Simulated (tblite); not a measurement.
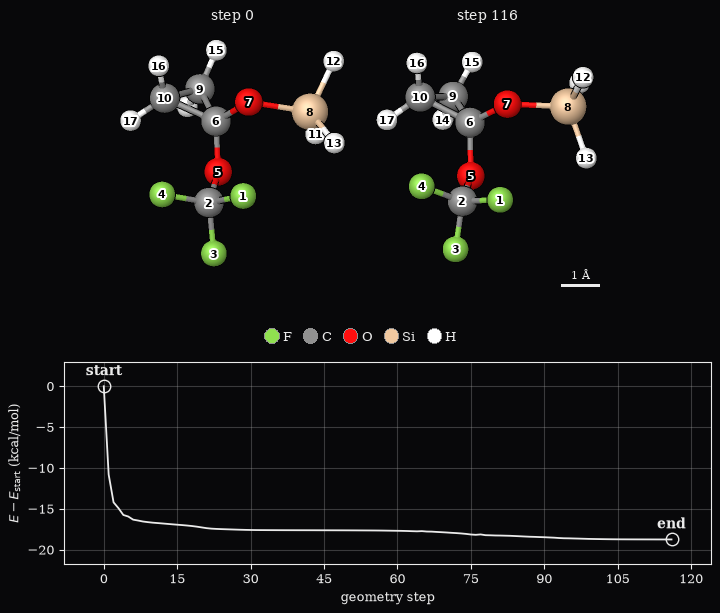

First and last geometry of a relaxation of C4H7F3O2Si, with the history of the run. A ball-and-stick model, seen from a free direction.

Level of theory: GFN2-xTB geometry optimisation, gas phase (tblite 0.8.0). 

### What do the curves and the structures tell?

It converged. The atom that moves furthest after the best rigid fit is H11 (1.38 Å). Largest moves by element: H 1.38 Å, F 0.43 Å, O 0.24 Å, C 0.24 Å, Si 0.17 Å. Among the contacts that change: C2–F3 1.414 → 1.332 Å, O7–Si8 1.711 → 1.646 Å, C2–O5 1.380 → 1.320 Å, O5–C6 1.377 → 1.433 Å. Among the angles between lasting bonds that change: C6–O7–Si8 112.0° → 128.7°, O7–Si8–H12 106.6° → 97.0°, H11–Si8–H12 105.4° → 114.4°. Among other motions, torsion angles change about O7–Si8 by about 55°. Over 116 geometry steps the energy falls by 18.7 kcal/mol. Cost: 0.89 s on 1 thread of Arm Neoverse V1 (shared host).
